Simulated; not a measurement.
**Wannier-function calculation, with input and output: AlInSb$_{2}$**

- system: AlInSb$_{2}$ (P-4m2, 4 atoms in the cell)
- method: maximally localised Wannier functions of PBE bands, plane waves, PAW, no spin polarisation

The structure was built on a prototype by a generator; it need not be a known phase. The geometry comes from this level: r2SCAN. It belongs to a series of runs on one base structure; here: all s p, disentangled. Figures and captions count atoms from 1; the log counts them from 0 in places.

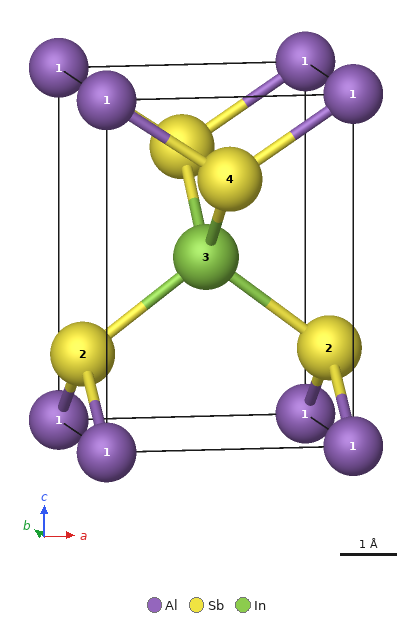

The structure (ball-and-stick view of the cell of the calculation, seen slightly off an axis; atoms are numbered from 1 in the order of the input). An atom can appear more than once, as a periodic image. Near neighbours in the periodic cell (some may lie outside the picture): Al has 4 Sb at 2.69 Å; Sb has 2 Al at 2.69 Å and 2 In at 2.82 Å; In has 4 Sb at 2.82 Å.

**Input file**
```yaml
crystal:
  lattice:
    - [4.4978914046, 0.0, 0.0]
    - [0.0, 4.4978914046, 0.0]
    - [0.0, 0.0, 6.3585208573]
  atoms:
    - { symbol: Al, position: [0.0, 0.0, 0.0] }
    - { symbol: Sb, position: [0.0, 0.5, 0.2330292008] }
    - { symbol: In, position: [0.5, 0.5, 0.5] }
    - { symbol: Sb, position: [0.5, 0.0, 0.7669707992] }
kpoints:
  mp_grid: { grid: [4, 4, 4] }
  band_path:
    path:
      - [[0.0, 0.0, 0.0], [-2.490385879515e-51, 0.5, 7.408201388214e-68], [0.5, 0.5, 6.471849785668e-34], [0.0, 0.0, 0.0], [-1.518285085005e-50, 6.616512031413e-84, 0.5], [-1.518285085005e-50, 0.5, 0.5], [0.5, 0.5, 0.5], [-1.518285085005e-50, 6.616512031413e-84, 0.5]]
      - [[-2.490385879515e-51, 0.5, 7.408201388214e-68], [-1.518285085005e-50, 0.5, 0.5]]
      - [[0.5, 0.5, 6.471849785668e-34], [0.5, 0.5, 0.5]]
    npoints: 10
hamiltonian:
  xc: pbe
scf:
  occupations: { method: fixed }
  n_extra_bands: 16
output:
  forces: false
  stress: false
  eigenvalues: true
  wannier:
    kmesh: [4, 4, 4]
    projections:
      - { species: Sb, l: s, shell: 5 }
      - { species: Sb, l: p, shell: 5 }
      - { species: In, l: s, shell: 5 }
      - { species: In, l: p, shell: 5 }
      - { species: Al, l: s, shell: 3 }
      - { species: Al, l: p, shell: 3 }
    minimise: true
    write_hr: true
    conv_tol: 1.0e-08
    max_iter: 3000
    disentanglement: { window: [-19.37, 23.09], frozen_window: [-1.37, 8.59] }
  write_density: true
  write_potential: true
  elf: true
  volumetric_format: npy
```

**File wannier.win**
```
! dft wannier90 interface
! projections by site (counted from 0) and shell: 1 5S, 3 5S, 1 5P, 3 5P, 2 5S, 2 5P, 0 3S, 0 3P
! states of the run's bands (counted from 1): 1-10, 16-54
num_bands = 49
num_wann  = 16
num_iter  = 2000
conv_tol = 1e-8
conv_window = 5
dis_win_min = -19.37
dis_win_max = 23.09
dis_froz_min = -1.37
dis_froz_max = 8.59
dis_num_iter = 10000
guiding_centres = true
write_hr = true

begin unit_cell_cart
Ang
             4.4978914046                      0.0                      0.0
                      0.0             4.4978914046                      0.0
                      0.0                      0.0             6.3585208573
end unit_cell_cart

begin atoms_frac
Al                       0.0                      0.0                      0.0
Sb                       0.0                      0.5             0.2330292008
In                       0.5                      0.5                      0.5
Sb                       0.5                      0.0             0.7669707992
end atoms_frac

mp_grid = 4 4 4
```

Hardware: 4 threads of Arm Neoverse V1, 24 GiB of memory available, shared host.

Launch command:
```bash
dft run input.yaml --threads 4 --pin off --max-ram 3686MiB --backend cpu --events-out ev --progress --plain --runs-dir out
```

**The program's output**
```
scf.n_extra_bands = 16 over 23 filled bands (N_el = 46.0): the run solves 39 bands
Engine: dft, aarch64-unknown-linux-gnu
Pseudopotentials: kind: paw
Pseudopotential: Al, paw, valence charge 3, recommended cutoff 420 eV (normal), Al.paw
Pseudopotential: Sb, paw, valence charge 15, recommended cutoff 420 eV (normal), Sb.paw
Pseudopotential: In, paw, valence charge 13, recommended cutoff 420 eV (normal), In.paw
Functional definition: PBE
  parameter kappa = 0.804
  parameter beta = 0.06672455060314922
  exchange = pbe_x(kappa = kappa, mu = beta*pi^2/3)
  correlation = pbe_c(beta = beta)
Crystal: 4 atoms, lattice volume = 128.639 Å³
Basis set: ecut = 420 eV, 2477 PW (Γ)
Bands: 39, of which v1, the nominal top of the filled ones, is band 23 counted from 1 (22 counted from 0)
Symmetry: 8 space group operations
Space group: P-4m2 (ITA 115), of the structure as read, at distance tolerance 5.0e-5 Å
k-points: 18 of 64 (time reversal used)
Non-local potential: Al, projectors of the file, l = 0: 2, l = 1: 2, l = 2: 1
Non-local potential: Sb, projectors of the file, l = 0: 2, l = 1: 2, l = 2: 2, l = 3: 2
Non-local potential: In, projectors of the file, l = 0: 2, l = 1: 2, l = 2: 2, l = 3: 2
PAW form: soft (Blöchl's): semilocal exchange-correlation on the pseudo side does not see the compensation charge
PAW one-centre angular grid: Al, 110 points (default); XC on 64 Gauss nodes
PAW one-centre angular grid: Sb, 590 points (default); XC on 64 Gauss nodes
PAW one-centre angular grid: In, 590 points (default); XC on 64 Gauss nodes
Initial density: superposition of atomic densities (neutral atoms: chi_scale 0, normalization atom), corrected by the library's trained network
Initial wavefunctions: pseudopotential atomic-orbital guess
Functional: x = pbe(κ = 0.804, μ = 0.2195149727645171), c = pbe(β = 0.06672455060314922)
SCF iter   1: F=—  HF=-19104.775595 eV  |F-HF|=—  |Δ(HF+E_count)|=         —  Δρ=1.49e-3  dr2=5.08e-3  ethr=1.77e-3  ⟨swp⟩=4.5  Hψ=2485  notcnv=0  defer=240
preconditioner: auto → Resta (q_TF=auto, 2.299 Å⁻¹)  ε∞=2.2  [insulator: Δε(μ)=0.455 eV  Ē_g=14.938 eV  n_scr=28 (ndim 8)  ℏωp=16.7 eV  f_vac=0.060  ε∞_Penn≈2.2]
SCF iter   2: F=—  HF=-19104.772020 eV  |F-HF|=—  |Δ(HF+E_count)|=   3.57e-3  Δρ=7.83e-4  dr2=1.44e-3  ethr=1.10e-5  ⟨swp⟩=2.2  Hψ=1122  notcnv=0  defer=249
SCF iter   3: F=—  HF=-19104.772030 eV  |F-HF|=—  |Δ(HF+E_count)|=   1.06e-5  Δρ=3.93e-4  dr2=2.36e-4  ethr=3.13e-6  ⟨swp⟩=2.0  Hψ=802  notcnv=0  defer=249
SCF iter   4: F=—  HF=-19104.772010 eV  |F-HF|=—  |Δ(HF+E_count)|=   2.00e-5  Δρ=1.48e-4  dr2=2.94e-5  ethr=5.12e-7  ⟨swp⟩=2.0  Hψ=767  notcnv=0  defer=247
SCF iter   5: F=—  HF=-19104.772034 eV  |F-HF|=—  |Δ(HF+E_count)|=   2.40e-5  Δρ=4.12e-5  dr2=4.65e-6  ethr=6.38e-8  ⟨swp⟩=2.1  Hψ=943  notcnv=0  defer=188
SCF iter   6: F=—  HF=-19104.772037 eV  |F-HF|=—  |Δ(HF+E_count)|=   2.23e-6  Δρ=2.02e-5  dr2=5.49e-7  ethr=1.01e-8  ⟨swp⟩=3.0  Hψ=919  notcnv=0  defer=200
SCF iter   7: F=-19104.772037 eV  HF=-19104.772037 eV  |F-HF|=2.94e-8  |Δ(HF+E_count)|=   3.83e-7  Δρ=2.57e-6  dr2=1.09e-8  ethr=2.17e-10  ⟨swp⟩=16.0  Hψ=5198  notcnv=0
SCF 1 converged in 7 iterations: F = -19104.772037 eV  dr2 = 1.09e-8
  greatest PAW one-centre occupation: 0.995 electrons in one spin orbital (limit 2), on the Sb atom at site 3 (counted from 0), in its partial waves of l = 2
NSCF: frozen V_eff on 93 k-points
NSCF: frozen V_eff on 21 k-points
the Wannier pass solved 21 of the 64 points of its mesh, and has the states at the others by symmetry: states obtained by the crystal's operations at points that were solved too leave a residual of 2.05e-13 eV (read by the count's bands and the next), within 8.33e-6 eV
NSCF: frozen V_eff on 21 k-points
the Wannier pass solved 21 of the 64 points of its mesh, and has the states at the others by symmetry: states obtained by the crystal's operations at points that were solved too leave a residual of 4.15e-13 eV (read by the count's bands and the next), within 8.33e-6 eV
NSCF: frozen V_eff on 21 k-points
the Wannier pass solved 21 of the 64 points of its mesh, and has the states at the others by symmetry: states obtained by the crystal's operations at points that were solved too leave a residual of 6.34e-13 eV (read by the count's bands and the next), within 8.33e-6 eV
SCF converged after 7 iterations
Free energy (F): -19104.772037 eV
Harris-Foulkes:  -19104.772037 eV  (|F-HF|=2.94e-8)
Internal energy: -19104.772037 eV  (E = F + TS)
E sigma→0 (E₀):  -19104.772037 eV
Fermi energy:    6.631829 eV
--- Per-component energies (eV) ---
  E_band       = -477.178240
  E_kinetic    = 679.870372
  E_local      = -5301.156093  (includes V_loc(G=0)·N_el)
  E_nonlocal   = 1104.150505
  E_hartree    = 2330.800241
  E_xc         = -530.732896
  E_vxc        = -319.329770  (∫ρ·V_xc dr)
  E_paw        = -13776.432561  (= ΣΔE_a)
  E_vpaw       = -1302.315956  (= ΣTr[D̂ρ^β])
  E_aug_tail   = 0.000021  (compensation charges beyond the density's cutoff)
  E_ewald      = -3611.271626
  E_smearing   = -0.000000  (= −TS)
  E_closure    = 0.000000  (closes the sum)
  Σ components = -19104.772037   (vs F -19104.772037, Δ=0.00e0)
--- Band table (eV; the first three rows and the last of 18) ---
  k-point 0: bands = ["-21.7514", "-21.7514", "-21.7435", "-21.7421", "-21.7349", "-21.7349", "-21.7269", "-21.7264", "-21.7188", "-21.7166", "-7.8704", "-7.8102", "-7.8102", "-7.7620", "-7.7494", "-3.9812", "-2.0740", "0.9684", "4.3828", "4.3828", "6.4560", "6.6318", "6.6318", "7.0901", "7.9750", "8.0422", "9.6447", "9.6447", "9.6931", "12.6766", "14.2921", "14.6202", "14.7211", "14.7211", "15.7237", "15.9248", "15.9248", "16.2582", "17.1795"]
  k-point 1: bands = ["-21.7513", "-21.7513", "-21.7433", "-21.7423", "-21.7350", "-21.7350", "-21.7269", "-21.7265", "-21.7185", "-21.7168", "-7.8711", "-7.8104", "-7.8104", "-7.7615", "-7.7494", "-3.7970", "-2.5310", "1.6695", "4.5766", "4.5766", "4.9315", "6.1103", "6.1103", "7.8095", "8.2712", "8.8759", "9.2666", "10.4287", "10.4287", "13.0205", "13.6699", "13.7029", "13.7029", "14.3761", "14.6906", "16.1090", "16.1090", "16.7571", "16.8253"]
  k-point 2: bands = ["-21.7512", "-21.7512", "-21.7429", "-21.7427", "-21.7351", "-21.7351", "-21.7268", "-21.7266", "-21.7181", "-21.7173", "-7.8718", "-7.8106", "-7.8106", "-7.7609", "-7.7494", "-3.3105", "-3.2293", "2.8853", "3.4667", "4.9532", "4.9532", "5.4872", "5.4872", "8.0608", "8.3070", "9.3169", "9.5865", "11.8864", "11.8864", "12.1024", "12.1024", "12.3231", "13.3379", "14.4783", "15.5011", "15.8526", "16.3662", "17.0549", "17.0549"]
  k-point 17: bands = ["-21.7526", "-21.7510", "-21.7396", "-21.7396", "-21.7378", "-21.7344", "-21.7237", "-21.7237", "-21.7188", "-21.7188", "-7.8566", "-7.8566", "-7.7829", "-7.7680", "-7.7507", "-2.0495", "-2.0495", "1.1175", "1.1570", "3.6464", "3.8234", "3.9611", "3.9611", "10.3326", "10.6145", "10.6145", "10.6842", "10.9528", "10.9528", "11.3541", "11.6383", "14.7510", "16.2089", "16.2089", "16.3446", "16.4457", "17.7579", "17.9871", "17.9871"]
Wannier search: line search 1 of at most 3000: gauge-dependent spread (as the search counts it) 13.9967012 Å², largest recent change 4.8e0 Å² and fall left 1.4e-2 Å² against conv_tol 1.0e-8 Å², 0 stops escaped
WARN: [file] by an estimate from the overlaps, the levels of the selected subspace lie 0.022 eV from the frozen bands on average, midway between mesh points. Up to 0.02 eV counts as a good interpolation. More projections, another frozen window or a finer output.wannier.kmesh can bring them closer
```

**File rho_z.tsv**
```
# z_ang	rho[e/angstrom^3]
# format = dft-planar-average/11
# lattice	4.497891405	0.000000000	0.000000000
# lattice	0.000000000	4.497891405	0.000000000
# lattice	0.000000000	0.000000000	6.358520857
# sites	4
# site	13	0.000000000	0.000000000	0.000000000
# site	51	0.000000000	2.248945702	1.481721034
# site	49	2.248945702	2.248945702	3.179260429
# site	51	2.248945702	0.000000000	4.876799824
0.000000	1.065657e-1
0.141300	1.093697e-1
0.282601	1.178030e-1
0.423901	1.320135e-1
0.565202	1.524341e-1
0.706502	1.818884e-1
0.847803	2.311337e-1
0.989103	3.206442e-1
1.130404	4.636599e-1
1.271704	6.327316e-1
1.413005	7.517022e-1
1.554305	7.488915e-1
1.695606	6.258027e-1
1.836906	4.559641e-1
1.978206	3.159670e-1
2.119507	2.342968e-1
2.260807	2.011954e-1
2.402108	2.038842e-1
2.543408	2.421204e-1
2.684709	3.184876e-1
2.826009	4.236197e-1
2.967310	5.301167e-1
3.108610	5.987370e-1
3.249911	5.987370e-1
3.391211	5.301167e-1
3.532512	4.236197e-1
3.673812	3.184876e-1
3.815113	2.421204e-1
3.956413	2.038842e-1
4.097713	2.011954e-1
4.239014	2.342968e-1
4.380314	3.159670e-1
4.521615	4.559641e-1
4.662915	6.258027e-1
4.804216	7.488915e-1
4.945516	7.517022e-1
5.086817	6.327316e-1
5.228117	4.636599e-1
5.369418	3.206442e-1
5.510718	2.311337e-1
5.652019	1.818884e-1
5.793319	1.524341e-1
5.934619	1.320135e-1
6.075920	1.178030e-1
6.217220	1.093697e-1
```

**File v_z.tsv**
```
# z_ang	v_es[eV]	v_tot[eV]
# format = dft-planar-average/11
# xc	pbe
# density_cutoff_ev	1680
# datasets	Al=:simpson_from_first_knot:soft	Sb=:simpson_from_first_knot:soft	In=:simpson_from_first_knot:soft
# lattice	4.497891405	0.000000000	0.000000000
# lattice	0.000000000	4.497891405	0.000000000
# lattice	0.000000000	0.000000000	6.358520857
# sites	4
# site	13	0.000000000	0.000000000	0.000000000
# site	51	0.000000000	2.248945702	1.481721034
# site	49	2.248945702	2.248945702	3.179260429
# site	51	2.248945702	0.000000000	4.876799824
0.000000	5.771501e0	-2.411685e0
0.141300	5.712629e0	-2.456969e0
0.282601	5.533228e0	-2.603003e0
0.423901	5.221055e0	-2.866340e0
0.565202	4.829300e0	-3.250505e0
0.706502	4.498193e0	-3.696175e0
0.847803	4.282427e0	-4.147585e0
0.989103	4.116532e0	-4.576802e0
1.130404	3.964168e0	-4.957351e0
1.271704	3.864380e0	-5.218583e0
1.413005	3.836456e0	-5.317964e0
1.554305	3.882404e0	-5.251119e0
1.695606	4.004241e0	-5.017932e0
1.836906	4.208146e0	-4.622553e0
1.978206	4.488222e0	-4.098596e0
2.119507	4.810246e0	-3.554639e0
2.260807	5.015678e0	-3.220935e0
2.402108	4.945168e0	-3.318642e0
2.543408	4.593472e0	-3.843583e0
2.684709	4.049154e0	-4.639637e0
2.826009	3.499078e0	-5.429938e0
2.967310	3.098947e0	-6.004903e0
3.108610	2.898393e0	-6.294777e0
3.249911	2.898393e0	-6.294777e0
3.391211	3.098947e0	-6.004903e0
3.532512	3.499078e0	-5.429938e0
3.673812	4.049154e0	-4.639637e0
3.815113	4.593472e0	-3.843583e0
3.956413	4.945168e0	-3.318642e0
4.097713	5.015678e0	-3.220935e0
4.239014	4.810246e0	-3.554639e0
4.380314	4.488222e0	-4.098596e0
4.521615	4.208146e0	-4.622553e0
4.662915	4.004241e0	-5.017932e0
4.804216	3.882404e0	-5.251119e0
4.945516	3.836456e0	-5.317964e0
5.086817	3.864380e0	-5.218583e0
5.228117	3.964168e0	-4.957351e0
5.369418	4.116532e0	-4.576802e0
5.510718	4.282427e0	-4.147585e0
5.652019	4.498193e0	-3.696175e0
5.793319	4.829300e0	-3.250505e0
5.934619	5.221055e0	-2.866340e0
6.075920	5.533228e0	-2.603003e0
6.217220	5.712629e0	-2.456969e0
```

**File wannier.spreads.toml**
```
omega_i_ang2 = 27.448778584666854
omega_d_ang2 = 0.04215233947471654
omega_od_ang2 = 4.058732417246253
omega_total_ang2 = 31.549663341387824
least_projectability = 0.7385191753281708
b_vectors_match_mmn = true
n_iter = 35
converged = true
rejected_fitted_steps = 0
dis_converged = true
dis_n_iter = 473
dis_n_moved = 0
dis_level_miss = 0.022468737490117924

[[wannier]]
r = [2.248945719606343, 0.6400145560316453, 5.371735412578139]
spread = 1.8810076048609545

[[wannier]]
r = [0.6400145935601421, 2.2489456809998134, 0.9867854904808613]
spread = 1.8810076121403663

[[wannier]]
r = [-0.640014570198618, 2.2489456794806704, 0.9867854879491508]
spread = 1.8810076521892611

[[wannier]]
r = [2.2489457175935663, -0.6400146033021598, 5.3717353230726514]
spread = 1.881007663346935

[[wannier]]
r = [0.0000000009734184906261807, -0.8034736439878317, -0.5879066620842722]
spread = 1.8869124061095937

[[wannier]]
r = [0.0000000017769501247905645, 0.8034736544881395, -0.5879066486662896]
spread = 1.8869124298421807

[[wannier]]
r = [-0.8034736468622052, -0.00000000331587094786493, 0.5879066561223425]
spread = 1.886912430607436

[[wannier]]
r = [0.803473644948796, -0.000000003965407289412086, 0.5879066563016315]
spread = 1.8869124368168189

[[wannier]]
r = [-0.00000000796270747589501, 1.6502466566106027, 1.8583055594127456]
spread = 1.9116956545410062

[[wannier]]
r = [1.650246610347493, 0.000000020303504352215088, 4.500215412872353]
spread = 1.9116957389921652

[[wannier]]
r = [2.8476447615219413, 0.000000018447834058040694, 4.500215380059158]
spread = 1.9116957630763345

[[wannier]]
r = [-0.000000009263410533199202, 2.8476448014418385, 1.8583053647773335]
spread = 1.9116958460476159

[[wannier]]
r = [2.248945666714358, 1.5588720730830505, 2.6896469980022597]
spread = 2.2077999970886353

[[wannier]]
r = [2.9390193083853617, 2.248945681837066, 3.6688738798862945]
spread = 2.20780001789047

[[wannier]]
r = [2.2489457381024662, 2.9390193025067646, 2.6896469791942947]
spread = 2.2078000285763224

[[wannier]]
r = [1.5588721006821902, 2.2489457522557585, 3.668873857549634]
spread = 2.207800059261732

[[curvature_check]]
after_line_search = 16
omega_tilde_before_ang2 = 11.985732517128975
krylov_steps = 94
lowest_ritz_value_ang2 = -3.555820457076583
residual_ang2 = 2.2288328301514786e-17
settled = true
first_negative_step = 3
curvature_along_ang2 = -3.437055919389909
angle_rad = 1.5707963267948966
omega_tilde_after_ang2 = 9.217970785342919
outcome = "escaped"

[[curvature_check]]
after_line_search = 35
omega_tilde_before_ang2 = 4.100884756720969
krylov_steps = 27
lowest_ritz_value_ang2 = 0.9473001060124295
residual_ang2 = 7.787935682442373e-9
settled = true
outcome = "no-negative-curvature"
```

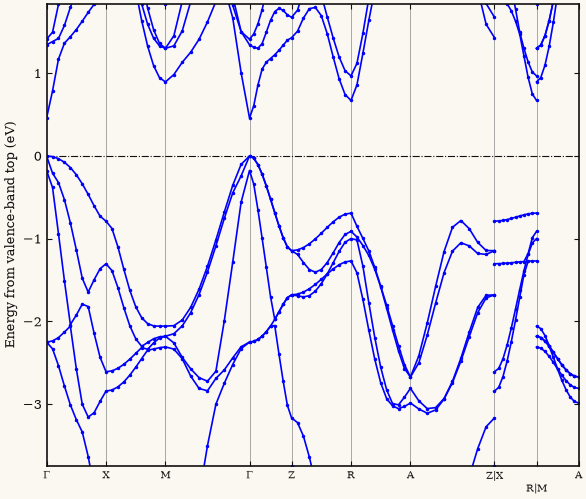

Band structure along Γ–X–M–Γ–Z–R–A–Z|X–R|M–A, with energies from the valence-band top. There is a gap of 0.46 eV on this path, direct, at Γ.

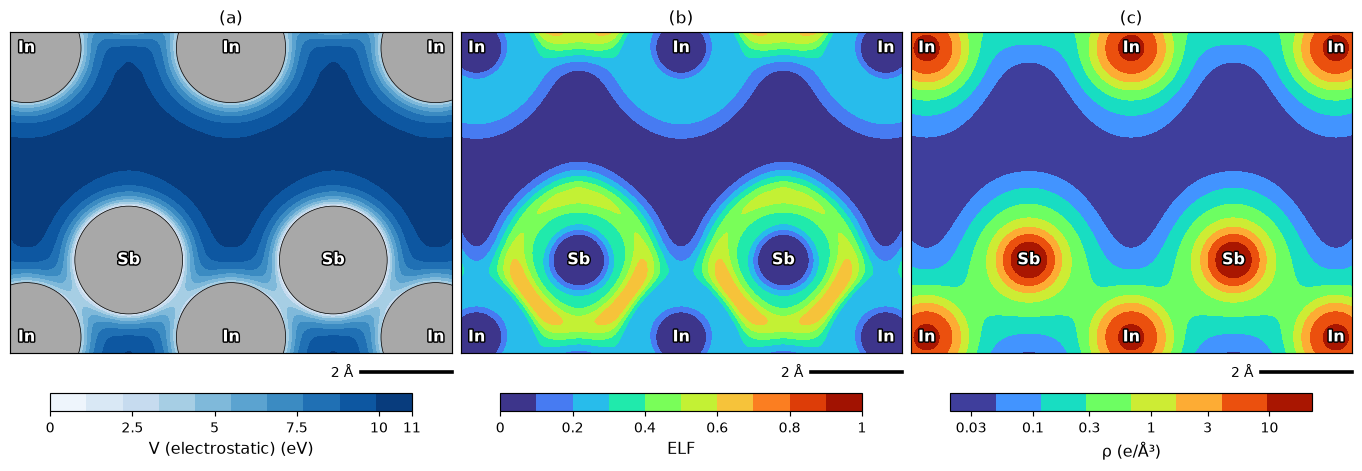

(a) electrostatic potential energy of an electron; (b) ELF; (c) valence electron density on the (100) plane of the conventional cell. Grey discs, where drawn, cover atomic cores. In–Sb (2.82 Å): ρ at the midpoint is about 0.36 e/Å³; the ELF peaks at about 0.65 between the atoms. Away from the nuclei the density in this plane falls to 0.009 e/Å³ at its lowest. Outside the cores the potential energy rises away from the atoms and is highest about 2.7 Å from the nearest atoms; outside the discs it spans about 10 eV, and its zero is arbitrary. In a PAW calculation such maps are meaningful between the atoms, not at the nuclei.

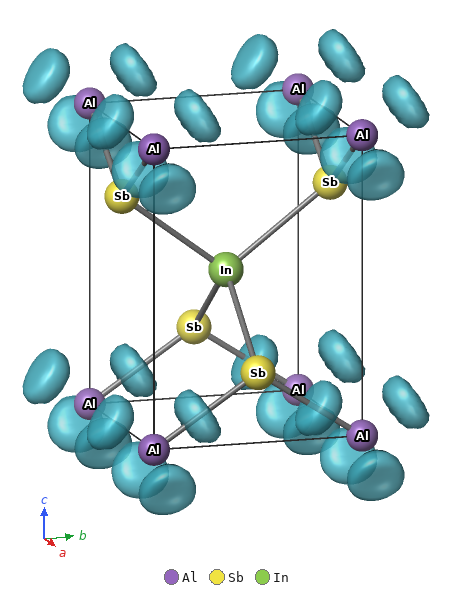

Isosurface of the electron localisation function at 0.8 (cyan), seen slightly off an axis. Only the valence region is drawn (cores and ρ < 0.01 e/Å³ removed). Sticks mark near contacts. The outline is the cell set on symmetry axes. In–Sb (2.82 Å): the ELF peaks at about 0.65 between the atoms.

**Summary**

- outcome: converged
- space group (tolerance 0.01 Å): P-4m2 (115)
- electrons treated: 46
- free energy: −19104.7720 eV
- total spread of the Wannier functions: 31.550 Å²
- Fermi energy: 6.632 eV
- gap on the k-point mesh: 0.46 eV
- wall time: 29 s (CPU time 1.8 min)
- peak memory: 0.6 GiB

Spin-orbit coupling is left out, which matters for Sb.
